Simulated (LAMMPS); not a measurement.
# From melt to solid: 71SiO₂–17CaO–12Al₂O₃ (mol %) glass

74 atoms are held at 4000 K as a melt and then, over the shaded 7.4 ps, cooled to 300 K at 500 K/ps at fixed volume, with the pair potential of Pedone and co-workers (2006) in LAMMPS; after 10 ps more at zero pressure the cell has 2.66 g/cm³. Dots are single snapshots, and so few atoms make the temperature jump about.

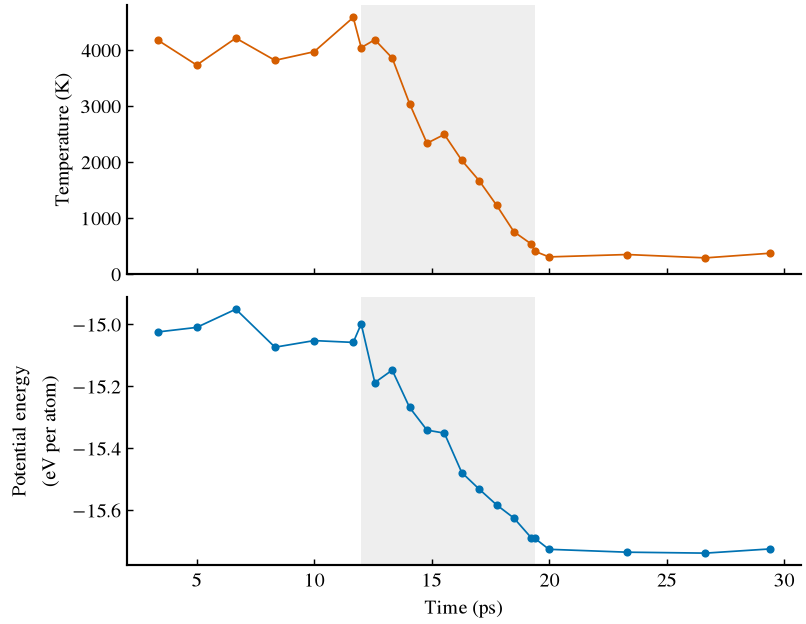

From the melt to the end the potential energy falls by 0.71 eV per atom. Atoms that swing about fixed places lose 3/2 k_B of it for each kelvin, 0.48 eV from the mean 4052 K of the melt to 331 K; the other 0.23 eV goes with the change of structure, and with the wider swings of a melt. 500 K/ps is 5 × 10¹⁴ K/s, far faster than a real melt is cooled.

Values given without a source come from calculations.

The run (LAMMPS, preparing the cell, Ca4Al6Si17O47, 74 atoms) took 5.3 s on 1 thread of Arm Neoverse V2, shared host.
